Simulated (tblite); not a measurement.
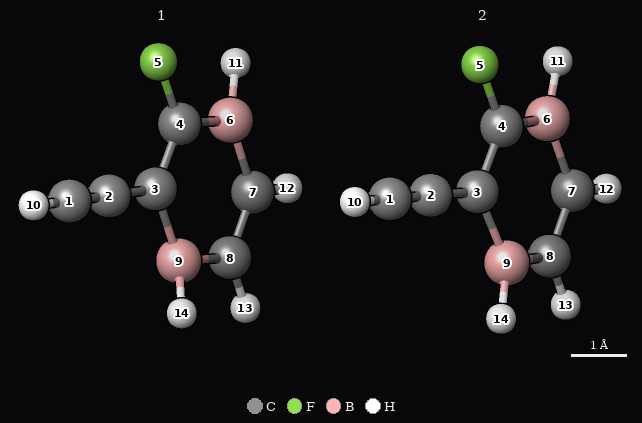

Two geometries of C$_{6}$H$_{5}$B$_{2}$F, drawn at one scale. One is the start of a relaxation, the other its converged end. A ball-and-stick model, seen from a free direction.

Theory: GFN2-xTB geometry optimisation, gas phase (tblite 0.8.0). 

### Which of the two is the end point?

Structure 2 is the relaxed one. The atom that moves furthest after the best rigid fit is B9 (0.17 Å). By element the largest moves are B 0.17 Å, H 0.12 Å, C 0.06 Å, F 0.05 Å. Some distances before and after: B9–H14 1.199 → 1.170 Å, C8–B9 1.578 → 1.553 Å, C4–B6 1.571 → 1.545 Å, C1–C2 1.225 → 1.203 Å. Among the angles between lasting bonds that change: C3–B9–H14 113.7° → 120.0°, C7–C8–H13 122.0° → 118.7°, C3–C4–B6 119.9° → 123.1°. Over 40 geometry steps the energy falls by 0.284 eV.

Timing: the GFN2-xTB geometry optimisation behind this (14 atoms in its input) took 0.24 s on one thread of Arm Neoverse V1, with a peak memory of 0.17 GiB. The host was shared with other jobs.
